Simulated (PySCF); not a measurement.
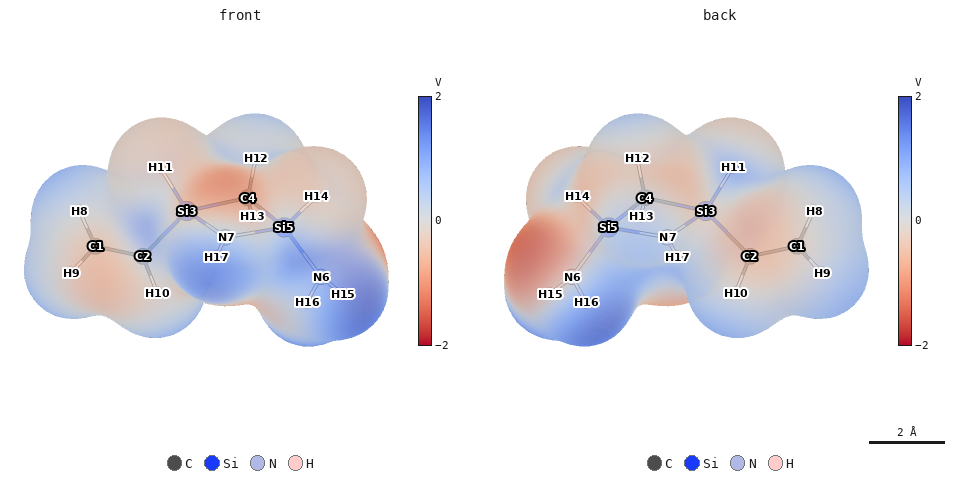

C$_{3}$H$_{10}$N$_{2}$Si$_{2}$. The molecular electrostatic potential painted on the density surface at 0.002 e/bohr³, seen from the front and from behind; the colour scale runs from red (negative) to blue (positive).

Geometry: GFN2-xTB, coordinate held.

Theory: PBE0/pcSseg-1, SCF density, gas phase, non-relativistic (PySCF).

```xyz
17

C     2.9211    0.7623    1.1737
C     1.7026    0.8317    0.6639
Si    0.6633   -0.6677    0.2032
C     0.0070   -0.7309   -1.5910
Si   -1.7759   -0.6036   -0.9277
N    -2.6442    0.7508   -1.5414
N    -1.0176   -0.5419    0.6481
H     3.3942   -0.1868    1.3690
H     3.5067    1.6362    1.4202
H     1.2757    1.8125    0.4873
H     1.2765   -1.9020    0.7070
H     0.2254   -1.6532   -2.1174
H     0.3184    0.0851   -2.2356
H    -2.6831   -1.7400   -1.0553
H    -3.6064    0.8733   -1.2748
H    -2.1839    1.6445   -1.5987
H    -1.4229   -0.3640    1.5520
```

Describe the electrostatic potential map.

Answer. The most negative region (about −1.4 V) lies over N6, the most positive (about +1.6 V) over H15 and H16. N6 is a likely acceptor of a hydrogen bond.

What dipole moment does the calculation give?

Answer. Its dipole moment is 1.90 D.

The PBE0/pcSseg-1 NMR shielding run behind this (17 atoms in its input) took 37 s on one thread of AMD EPYC 7R43, with a peak memory of 0.82 GiB. The host was shared, so the time is rough.
